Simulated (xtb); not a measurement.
**Optimise+frequencies calculation, with input and output: CH$_{6}$OSSn**

- system: CH$_{6}$OSSn
- method: GFN2-xTB (xtb 6.7.1)

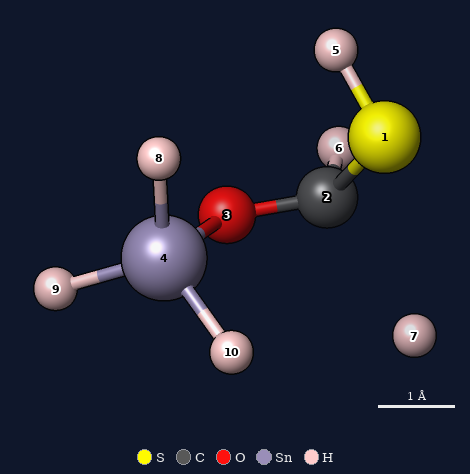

*The structure (ball-and-stick view, seen at a tilt; atoms are numbered from 1 in the order of the input). Sticks mark near contacts.*

Input (mol.json):
```
{
 "schema_name": "qcschema_molecule",
 "schema_version": 2,
 "symbols": [
  "S",
  "C",
  "O",
  "Sn",
  "H",
  "H",
  "H",
  "H",
  "H",
  "H"
 ],
 "geometry": [
  4.0353155,
  0.56241651,
  0.97085813,
  2.07681279,
  -1.26233327,
  -1.20962692,
  0.65722407,
  0.20377106,
  -2.76822201,
  -0.98489502,
  3.43827543,
  -1.68614215,
  5.54061086,
  1.55505374,
  -0.77647902,
  3.33177991,
  -2.4471462,
  -2.34002896,
  -0.20625794,
  -3.65177479,
  1.27765706,
  1.23950916,
  5.66057823,
  -1.48625448,
  -2.7886575,
  3.64891375,
  -4.21901577,
  -2.47054479,
  2.94821842,
  1.05009246
 ],
 "molecular_charge": 0,
 "molecular_multiplicity": 1
}
```

Command:
```bash
xtb --norestart --ohess extreme --gfn 2 -- mol.json | tee xtb.out
```

Log:
```
* xtb version 6.7.1
########################################################################
[ERROR] Program stopped due to fatal error
-2- reading geometry input 'mol.json' failed
-1- JSON support not enabled
########################################################################
```

Standard error:
```
ERROR STOP
Error termination. Backtrace:
abnormal termination of xtb
```

What the run reported:

- outcome: refused by the program
- hardware: 1 thread of Arm Neoverse N1, 24 GiB of memory available, shared host

What went wrong:

The program refused the input.

Timing: the xtb run behind this (10 atoms in its input) lasted 0.02 s of wall time on one thread of Arm Neoverse N1. The machine was shared with other jobs.
